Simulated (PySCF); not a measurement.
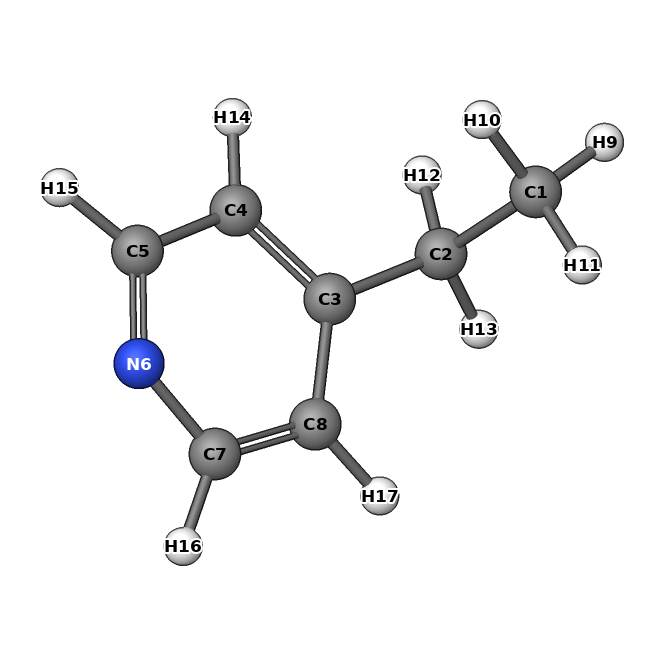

The questions are on isotropic NMR shieldings of the C atoms. Geometry: a frame of a GFN2-xTB molecular-dynamics simulation, not a minimum. Properties computed with GIAO PBE0/pcSseg-1 NMR shielding, non-relativistic, gas phase (PySCF 2.14.0).

List the isotropic NMR shieldings of the C atoms.

```json
{"atom": "C1", "σ (ppm)": "155.6"}
{"atom": "C2", "σ (ppm)": "151.5"}
{"atom": "C3", "σ (ppm)": "29.3"}
{"atom": "C4", "σ (ppm)": "54.2"}
{"atom": "C5", "σ (ppm)": "29.3"}
{"atom": "C7", "σ (ppm)": "33.9"}
{"atom": "C8", "σ (ppm)": "63.7"}
```

Time and hardware: the PBE0/pcSseg-1 NMR shielding run behind this (17 atoms in its input) took 23 s on one thread (processor not recorded).
